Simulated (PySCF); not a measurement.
Input file:

```
{"job": {"kind": "nmr", "xc": "PBE0", "basis": "pcSseg-1"}, "charge": 0, "multiplicity": 1}
C      2.329346     1.662927    -0.637126
C      2.155066     0.527221    -0.284766
B      1.877116    -0.908931     0.184920
O      2.786551    -1.871696    -0.085088
O      0.758557    -1.264118     0.875621
C     -0.283896    -0.369770     1.187806
C     -1.243214    -0.194088     0.010034
C     -2.391315     0.743587     0.357057
H      2.500308     2.651837    -0.952133
H      2.535339    -2.735284     0.243379
H      0.127409     0.606550     1.474488
H     -0.814071    -0.798256     2.045590
H     -0.676973     0.202425    -0.835565
H     -1.633134    -1.173665    -0.274325
H     -2.963204     0.353522     1.195810
H     -2.012216     1.726226     0.627497
H     -3.058668     0.853544    -0.493647
```

Run with:

```sh
OMP_NUM_THREADS=1 python probes_run.py task.json out
```

Geometry: GFN2-xTB.

Computed with PBE0/pcSseg-1, SCF density, gas phase, non-relativistic in PySCF.

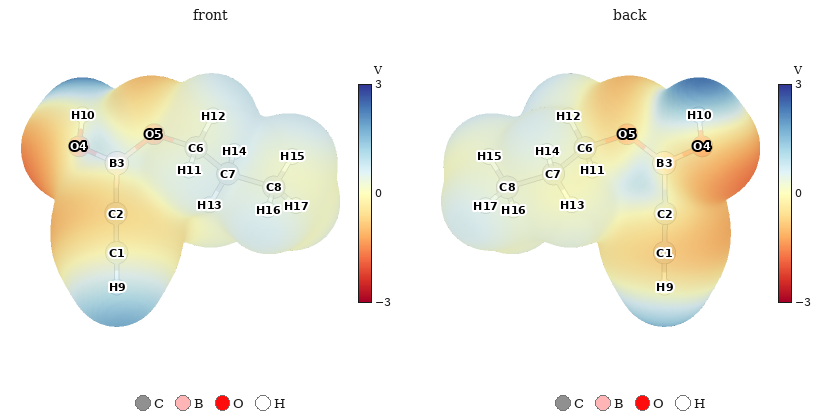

C5H9BO2 (SMILES C#CB(O)OCCC). The molecular electrostatic potential painted on the density surface at 0.002 e/bohr³, seen from the front and from behind; red is negative and blue positive.

Q: Describe the electrostatic potential map.

A: The most negative region (about −1.6 V) lies over O4, the most positive (about +2.2 V) over H10. O4 is a likely acceptor of a hydrogen bond.

Q: What dipole moment does the calculation give?

A: Its dipole moment is 1.92 D.

Cost: the PBE0/pcSseg-1 NMR shielding run behind this (17 atoms in its input) took 94 s of wall time on one thread of Intel Xeon at 2.5 GHz, with a peak memory of 0.82 GiB. The host was shared with other jobs, which can slow a run.
